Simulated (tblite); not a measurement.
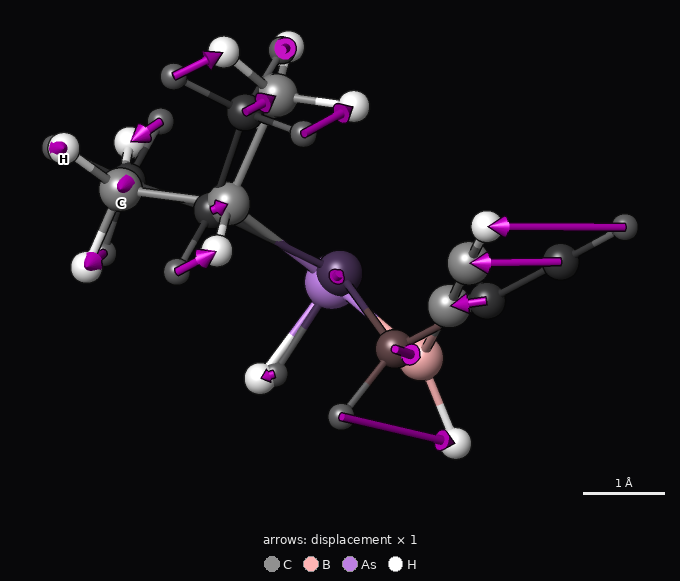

This is a relaxation of C$_{5}$H$_{10}$AsB. The starting structure is drawn faded, the final one solid; purple arrows show the displacements, at their true length. The two geometries are superimposed by the best rigid fit.

A ball-and-stick model, seen at a tilt.

These are results of GFN2-xTB geometry optimisation, gas phase (tblite), not measurements. 

Question: Which element moves most?

Answer: Hydrogen: up to 1.93 Å, against 1.22 Å for carbon.

Question: Describe the change and its energy.

Answer: After 161 geometry steps the energy has fallen by 4.93 kcal/mol. The atom that moves furthest after the best rigid fit is an H atom (1.93 Å). By element the largest moves are H 1.93 Å, C 1.22 Å, B 0.63 Å, As 0.26 Å. Among the contacts that change: As–B 2.056 → 2.002 Å, As–H 1.559 → 1.513 Å, As–C 1.999 → 2.022 Å, B–C 1.516 → 1.494 Å. Among the angles between lasting bonds that change: B–As–C 93.9° → 99.8°, C–As–H 91.7° → 95.3°, C–B–As 119.5° → 121.5°. Among other motions, groups turn about As–B by about 70°. The run took 1.8 s on 1 thread of Arm Neoverse N1 (shared host).
